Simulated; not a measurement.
# Where K sits on Ru(0001)

K atoms on one face of a Ru(0001) slab of four planes, one for every four atoms of the outermost plane. The atoms were relaxed with PBE. Deeper planes are drawn paler.

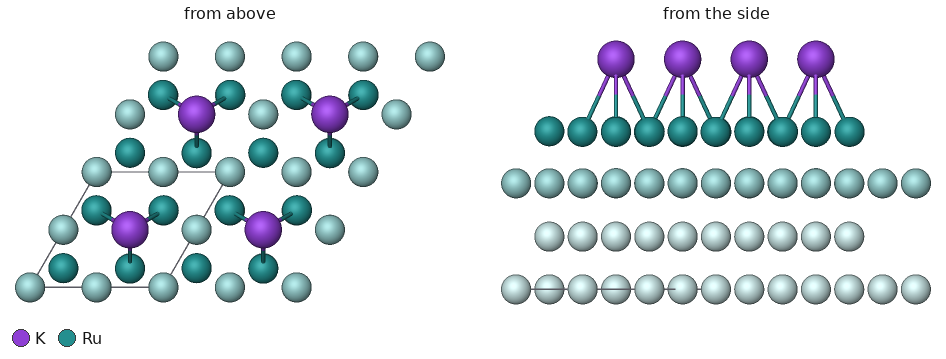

Each K sits in a hollow between three atoms, 2.93 Å above the outermost plane of Ru, with K–Ru distances of 3.34 Å. An atom of the second plane lies straight below, which makes it the hcp hollow. Whether another site would be lower in energy isn't told by this run.

Measured cost: 2.7 min on 4 threads of Arm Neoverse V2, shared host (relaxation of atoms and DOS, PBE, KRu16, 17 atoms, k-mesh 7×7×1, cutoff 420 eV).
